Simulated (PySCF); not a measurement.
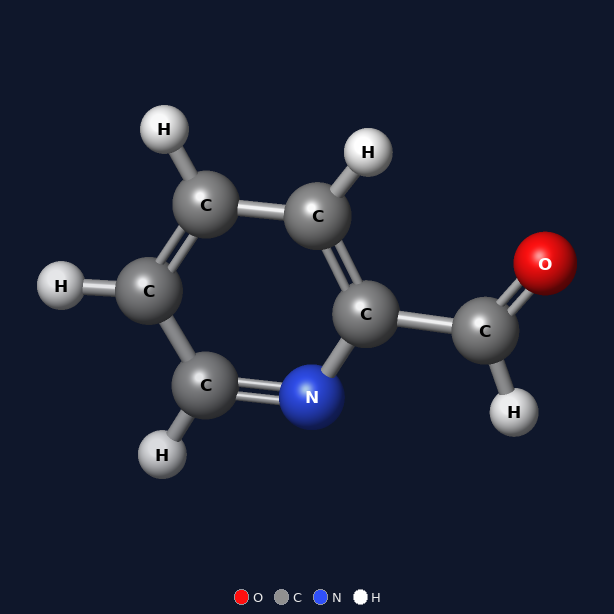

Rendered structure (ball-and-stick style). Multiple sticks mark multiple bonds (one Kekulé form).

The computed structure is the end point of a PBE0-D3(BJ)/def2-SVP optimisation. No frequency run is at hand to confirm it as a minimum.

Description:

It has 13 atoms: 6 carbon, 5 hydrogen, 1 nitrogen and 1 oxygen (C₆H₅NO). SMILES: `O=Cc1ccccn1`. Independent rings (smallest set): 1 of 6 members, 1 of them aromatic. Among its groups: aldehyde. This geometry has Cs symmetry. All atoms lie on one plane. Coordination: 6 C trigonal planar; 1 N bent.

Run time: the PBE0-D3(BJ)/def2-SVP geometry optimisation behind this (13 atoms in its input) took 32 s of wall time on one thread (processor not recorded).
